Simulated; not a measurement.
# The band structure of honeycomb GeS monolayer

Honeycomb GeS monolayer, a = 3.470 Å in the plane. The plot shows bands taken from a PBE calculation by the program (a plane-wave cutoff of 420 eV and 18 × 18 × 1 k-points). Zero is the top of the valence band.

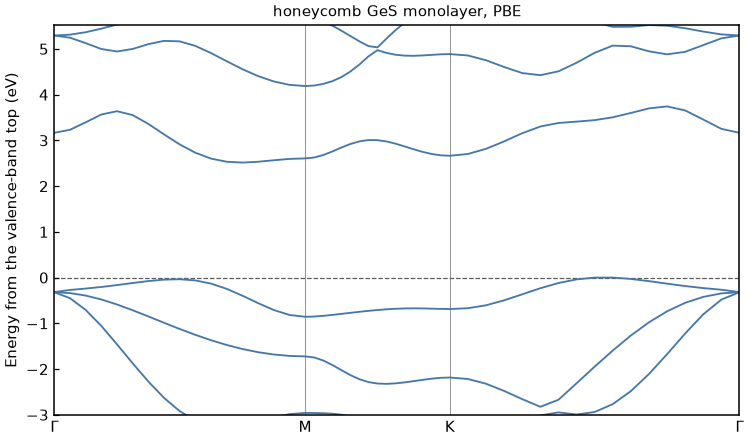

On the lines shown, the highest filled state is between Γ and K (about 44 % of the way from Γ), the lowest empty one between M and Γ (about 25 % of the way from M). The gap between them is 2.51 eV and indirect; the smallest vertical gap is 2.73 eV, between M and Γ (about 38 % of the way from M). PBE as a rule gives too small a gap, so the measured one is probably larger. Spin–orbit coupling isn't included.

| point | highest filled (eV) | lowest empty (eV) | difference (eV) |
| --- | --- | --- | --- |
| Γ | −0.32 | 3.17 | 3.48 |
| M | −0.86 | 2.61 | 3.46 |
| K | −0.69 | 2.66 | 3.35 |

Cost of the run (SCF, bands and DOS, PBE-D3(BJ), GeS, 2 atoms, k-mesh 18×18×1, cutoff 420 eV): 10 s of wall time on 2 threads of Arm Neoverse V1, shared host.
